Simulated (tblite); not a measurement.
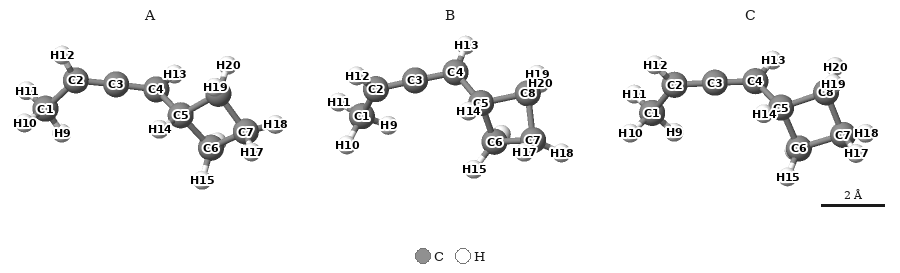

3 geometries from one relaxation of C₈H₁₂, in shuffled order. The picture is a ball-and-stick view, seen at a tilt.

Theory: tblite, GFN2-xTB geometry optimisation, gas phase. 

Order the frames from highest to lowest energy.

Answer. B, C, A. They are steps 0, 91, 179, at +21.3 kcal/mol, +0.86 kcal/mol relative to the last. An H atom moves most after the best rigid fit: 1.21 Å. By element the largest moves are H 1.21 Å, C 0.69 Å. Among the contacts that change: C–H 1.042 → 1.084 Å, C–C 1.467 → 1.500 Å, C–H 1.119 → 1.087 Å, C–C 1.518 → 1.544 Å. Among the angles between lasting bonds that change: C–C–H 127.4° → 115.7°, C–C–C 115.0° → 124.1°, H–C–H 117.2° → 108.8°. Groups turn about C–C by about 50°, C–C by about 25°, C–C by about 25°. Over 179 geometry steps the energy falls by 21.3 kcal/mol.

Run time: the GFN2-xTB geometry optimisation behind this (20 atoms in its input) took 0.92 s (wall time) on one thread of Arm Neoverse V2, with a peak memory of 0.18 GiB. The host was shared with other jobs.
